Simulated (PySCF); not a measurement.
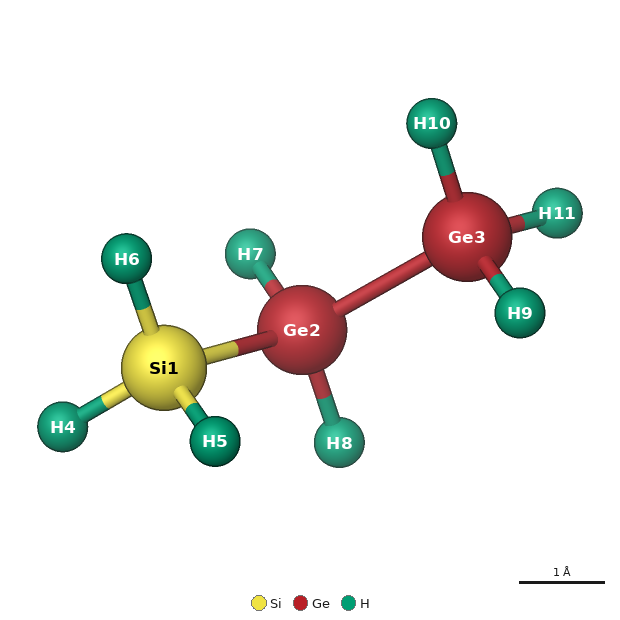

The view is orthographic, and the bar gives the scale. The geometry was computed by an optimisation with PBE0-D3(BJ)/def2-SVP. No frequency run is at hand to confirm it as a minimum.

Give an XYZ file in the frame of the picture: x to the right, y up, z towards the viewer, origin at the mean of the atomic positions.

```xyz
11
Ge2H8Si
Si  -1.75  -0.68   0.72
Ge  -0.12  -0.24  -0.96
Ge   1.82   0.86  -0.01
H   -2.94  -1.38   0.15
H   -1.15  -1.55   1.78
H   -2.19   0.60   1.35
H   -0.73   0.66  -2.05
H    0.32  -1.56  -1.62
H    2.44  -0.04   1.08
H    1.41   2.19   0.63
H    2.88   1.14  -1.09
```

Cost: the PBE0-D3(BJ)/def2-SVP geometry optimisation behind this (11 atoms in its input) took 38 s (wall time) on one thread (processor not recorded).
